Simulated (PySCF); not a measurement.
C₄H₈F₃NSi

```xyz
17

C    -2.2528    0.1086   -0.5513
N    -1.4876   -0.3593    0.5907
C    -0.1247   -0.6749    0.2767
Si    1.1336   -0.5455    1.6953
C     0.8124    0.5471    0.1704
F     0.2054    1.7744    0.3212
C     1.7423    0.6114   -1.0132
F     2.9314    1.1813   -0.6767
F     2.0566   -0.6305   -1.4550
H    -1.8206    1.0434   -0.9039
H    -3.2757    0.2990   -0.2331
H    -2.2641   -0.6092   -1.3856
H    -1.9410   -1.1679    1.0040
H     0.0194   -1.3915   -0.5408
H     0.6048    0.0055    2.9215
H     2.3239   -1.3673    1.6272
H     1.3296    1.1874   -1.8573
```

Geometry: GFN2-xTB.

All numbers below come from PySCF, PBE0/pcSseg-1, SCF density, gas phase, non-relativistic.

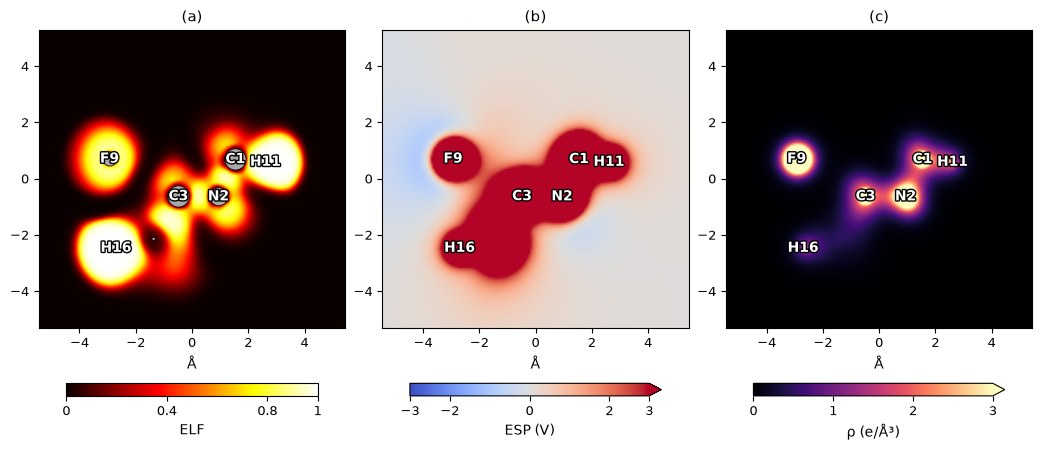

Figure 1. (a) electron localisation function; (b) molecular electrostatic potential; (c) total electron density on the plane of atoms N2, C1 and H11. Grey discs cover the atomic cores in the ELF map.

**What does the map show?**

- The plane passes through C, N, F and H nuclei.
- C–N (1.43 Å): ρ at the midpoint is about 2 e/Å³; the ELF peaks at about 0.95 between the atoms, as expected for a shared electron pair.
- C–H (1.09 Å): ρ at the midpoint is about 2 e/Å³; the ELF climbs to about 1 towards the hydrogen, as it does in any bond to H; an ordinary covalent bond to hydrogen.
- The ELF also peaks beside F9, away from the bonds: lone-pair regions.
- In this plane, outside the dense part of the molecule, the potential is most negative (−0.8 V) near F9.

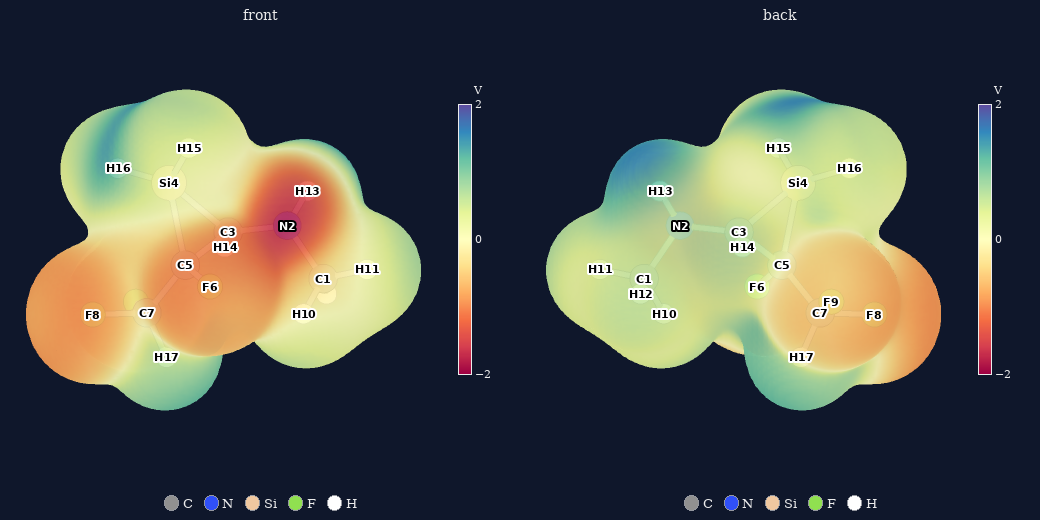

Figure 2. The electrostatic potential painted on the density surface at 0.002 e/bohr³, seen from the front and from behind; the colour scale runs from red (negative) to blue (positive).

**Which sites attract a positive test charge, and which a negative one?**

A positive charge is drawn to the negative regions and a negative charge to the positive ones. The most negative region (about −1.6 V) lies over N2, the most positive (about +1.6 V) over Si4 and H13. N2 is a likely acceptor of a hydrogen bond.

The PBE0/pcSseg-1 NMR shielding run behind this (17 atoms in its input) took 79 s on one thread of Arm Neoverse N1, with a peak memory of 0.88 GiB. The host was shared with other jobs, which can slow a run.
